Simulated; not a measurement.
# Breaking a chain at one bond: linear Cd chain

Runs of a linear Cd chain, by revPBE; each point is a run of its own. Both spins are treated alike. The vertical scale is logarithmic.

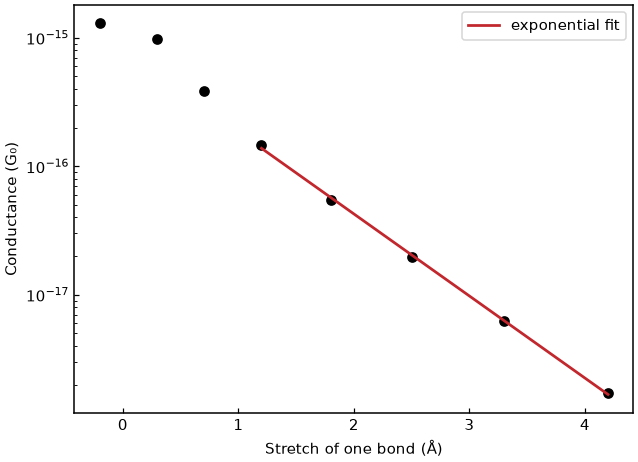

With the bond near its usual length the chain conducts 1.30 × 10⁻¹⁵ G₀; stretched by 4.2 Å it has 1.7 × 10⁻¹⁸ G₀ left. Beyond 0.9 Å of stretch the conductance falls by a factor e for every 0.68 Å, which is a decay of β = 1.47 per Å. Single conductances are uncertain: the largest of the program's own error estimates, for the leads' distance from neutral, reaches 30 %, and others add to it.

| Stretch of one bond (Å) | Conductance (G₀) |
| --- | --- |
| −0.2 | 1.3 × 10⁻¹⁵ |
| 0.3 | 9.7 × 10⁻¹⁶ |
| 0.7 | 3.9 × 10⁻¹⁶ |
| 1.2 | 1.5 × 10⁻¹⁶ |
| 1.8 | 5.5 × 10⁻¹⁷ |
| 2.5 | 2.0 × 10⁻¹⁷ |
| 3.3 | 6.3 × 10⁻¹⁸ |
| 4.2 | 1.7 × 10⁻¹⁸ |

Values given without a source come from calculations.

Wall times in the study that this comes from, which may hold more runs than are used here (SCF, transmission and DOS, revPBE, Cd, 12 atoms, k-mesh 1×1×3, cutoff 420 eV): 8 runs, 79 to 97 s each, on 4 threads of Intel Xeon Platinum 8259CL at 2.50GHz (Skylake/Cascade Lake), shared host.
